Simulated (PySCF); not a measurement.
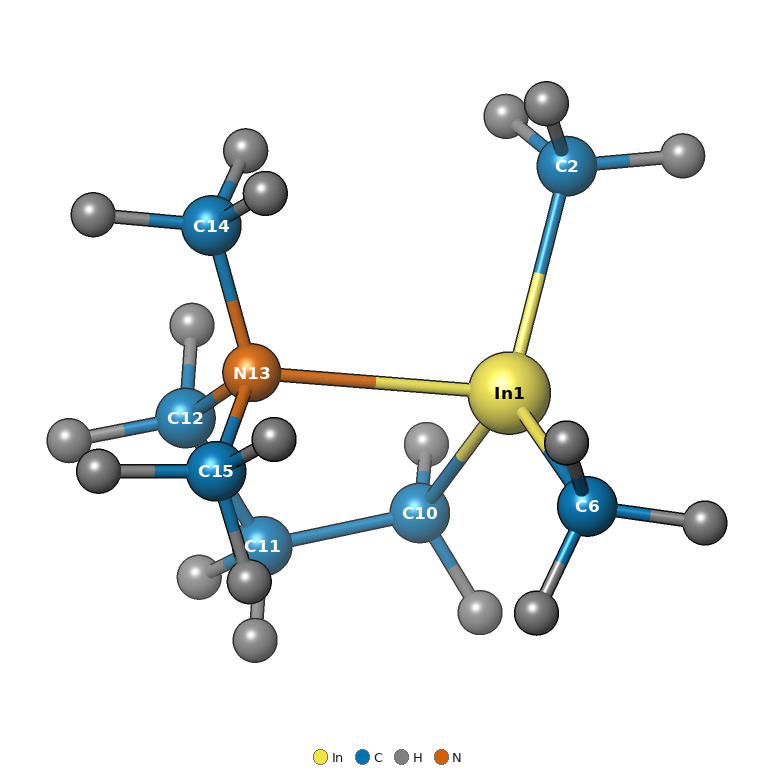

Depth is shown by fading: the farther an atom, the more it takes the colour of the background. The computed structure is the end point of a PBE0-D3(BJ)/def2-SVP optimisation. No frequency run is at hand to confirm it as a minimum.

Question: What is the conformation of the ring In1–C10–C11–C12–N13?

Answer: It is a twist (half-chair). The Cremer–Pople amplitude Q is 0.46 Å.

Question: Give the torsion angles round the ring, beginning with the bond from its second to its third atom.

Answer: 42°, −61°, 41°, −14°, −14°.

The PBE0-D3(BJ)/def2-SVP geometry optimisation behind this (27 atoms in its input) needed 2 min of wall time on 2 threads of Intel Xeon 6975P-C, with a peak memory of 1.3 GiB. The host was shared, so the time is rough.
